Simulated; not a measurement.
# Amorphous Zn₀.₃₈Cd₀.₆₂Se₀.₃₅S₀.₆₅: pair distribution functions

Amorphous Zn₀.₃₈Cd₀.₆₂Se₀.₃₅S₀.₆₅ at 4.50 g/cm³. 68 atoms were melted at 2500 K with the Stillinger–Weber potential of Zhou and co-workers (2013) and cooled to 300 K at 100 K/ps, then annealed at 700 K for 50 ps. After that cell and atoms were relaxed with PBE, which took the density from 4.70 to 4.50 g/cm³. g(r) compares the number of pairs at each distance with that of a uniform spread of atoms; distances are smeared by 0.07 Å. Other pairs aren't drawn.

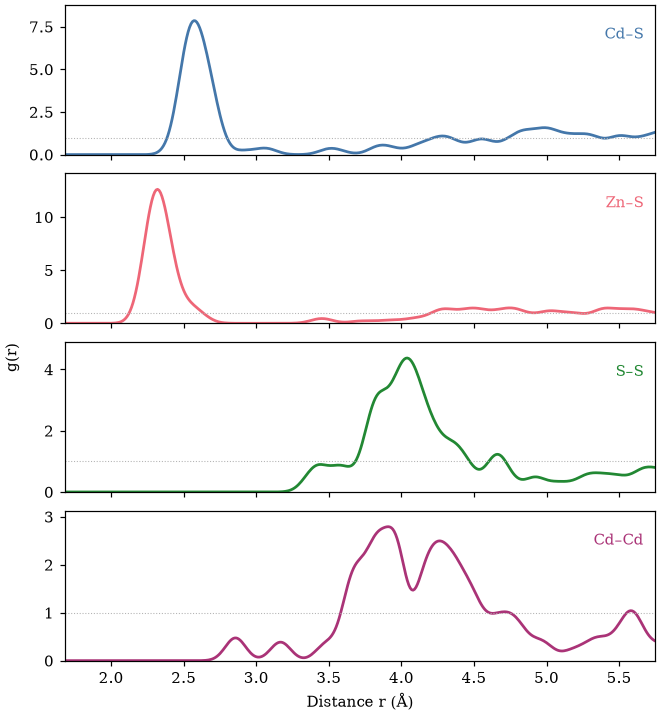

The Cd–S bonds average 2.62 Å, with a spread of 0.13 Å. Any cutoff between 3.09 and 3.48 Å counts the same neighbours: 2.24 for each Cd atom on average. Its Se neighbours aren't counted here. The Zn–S bonds average 2.36 Å, with a spread of 0.09 Å, and no Zn–S pair lies between 2.63 and 3.43 Å, so neighbours can be counted without a choice of cutoff: 2.69 for each Zn atom on average. Its Se neighbours aren't counted here. Beyond 5.8 Å, half the width of the box, the cell's own copies would show.

Unless a measurement is named, the values are calculated.

Run time: 23 min on 4 threads of Arm Neoverse V1, shared host (cell relaxation, PBE, Zn13Cd21Se12S22, 68 atoms, k-mesh 1×1×1, cutoff 420 eV).
